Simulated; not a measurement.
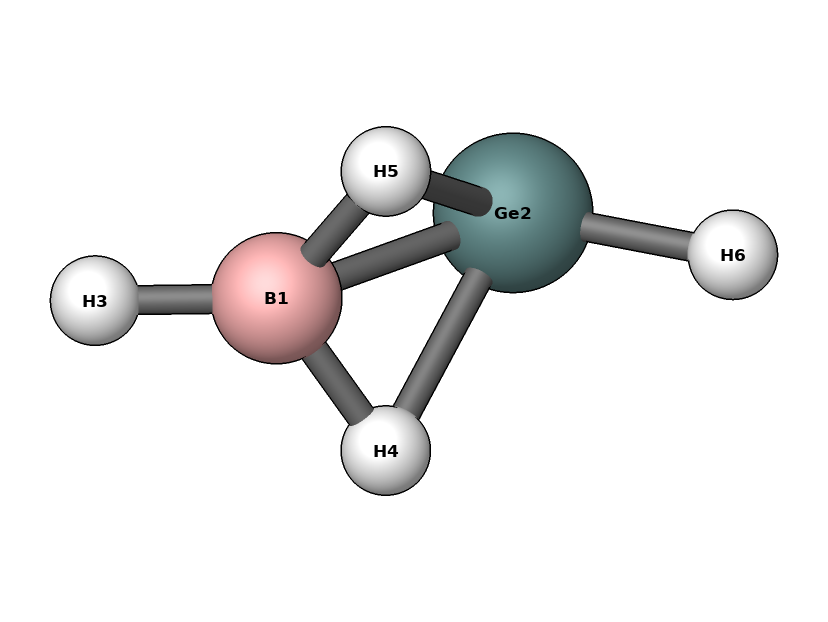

The questions are on Mulliken charges. Charge +1, singlet. Computed geometry: PBE-D4/def2-SVP optimisation. No frequency run is at hand to confirm it as a minimum. Method: RKS PBE-D4/def2-SVP.

### Which atom carries the highest charge (most positive or least negative)?

Ge2 (0.51 e).

### And the lowest?

B1 (0.04 e).

Give the Mulliken charges atom by atom.

```json
{"atom": "B1", "value (e)": "0.04"}
{"atom": "Ge2", "value (e)": "0.51"}
{"atom": "H3", "value (e)": "0.15"}
{"atom": "H4", "value (e)": "0.10"}
{"atom": "H5", "value (e)": "0.10"}
{"atom": "H6", "value (e)": "0.11"}
```

Mulliken values depend strongly on the basis set and can even reverse the polarity of a bond.

Timing: the run behind this (6 atoms in its input) needed 13 s (wall time) on 2 threads of Arm Neoverse V1. The host was shared, so the time is rough. The program was a development build.
